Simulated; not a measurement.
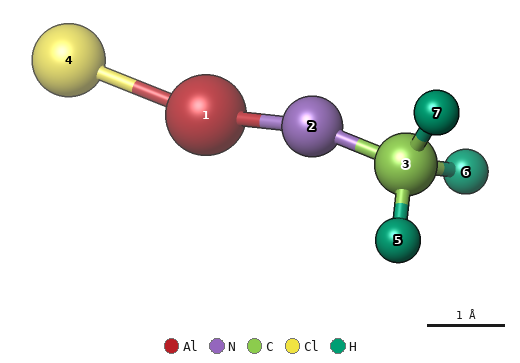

CH₃AlClN, before the relaxation. A ball-and-stick model, seen from a free direction.

It is one of the separated products of a reaction.

Method: RKS PBE0-D4/def2-TZVP.

Input file:
```yaml
crystal:
  periodic: [false, false, false]
  atoms:
    - {symbol: Al, position_ang: [0.343829, -0.444188, 1.384923]}
    - {symbol: N, position_ang: [-0.841210, -1.303135, 0.697415]}
    - {symbol: C, position_ang: [-1.824408, -1.765944, -0.203375]}
    - {symbol: Cl, position_ang: [1.773249, 0.241071, 2.705488]}
    - {symbol: H, position_ang: [-2.564553, -0.996262, -0.461451]}
    - {symbol: H, position_ang: [-1.397948, -2.127370, -1.149231]}
    - {symbol: H, position_ang: [-2.384826, -2.606801, 0.229590]}
basis:
  gaussian: {orbitals: def2-TZVP}
hamiltonian: {xc: pbe0, dispersion: d4}
relax: {f_tol: 0.005, max_steps: 200}
```

Run as
```bash
dft run in.yaml --threads 8 --pin off --events-out ev --progress --plain --max-ram 19148MiB
```

What does the optimiser find from here?

Answer. The largest move after the best rigid fit is that of Al1, 0.042 Å. By element the largest moves are Al 0.042 Å, Cl 0.037 Å, N 0.025 Å, H 0.016 Å, C 0.004 Å. Bond angles that change, for instance: N2–Al1–Cl4 163.0° → 165.9°. The energy falls by 0.05 kcal/mol in 4 accepted moves (5 points after the start). Largest force component: 0.1 eV/Å at the start, 0.0015 eV/Å at the end. The line search rejected the trial step at point 3 of the run, counted from 0.

Step by step:

```json
{"step": "0", "E − E(0), kcal/mol": "0.00", "largest force component, eV/Å": "0.1011", "note": ""}
{"step": "1", "E − E(0), kcal/mol": "-0.03", "largest force component, eV/Å": "0.0395", "note": ""}
{"step": "2", "E − E(0), kcal/mol": "-0.05", "largest force component, eV/Å": "0.0324", "note": ""}
{"step": "3", "E − E(0), kcal/mol": "-0.05", "largest force component, eV/Å": "0.0839", "note": "rejected"}
{"step": "4", "E − E(0), kcal/mol": "-0.05", "largest force component, eV/Å": "0.0083", "note": ""}
{"step": "5", "E − E(0), kcal/mol": "-0.05", "largest force component, eV/Å": "0.0015", "note": ""}
```

Final geometry:

```xyz
7

Al    0.3392   -0.4753    1.4128
N    -0.8559   -1.3128    0.7147
C    -1.8258   -1.7641   -0.2064
Cl    1.7852    0.2663    2.6809
H    -2.5612   -0.9909   -0.4650
H    -1.3867   -2.1181   -1.1484
H    -2.3907   -2.6078    0.2148
```

Timing: the PBE0-D4/def2-TZVP relaxation behind this (7 atoms in its input) needed 7.5 s of wall time on 8 threads of Arm Neoverse V1. The host was shared with other jobs. The program was a development build.
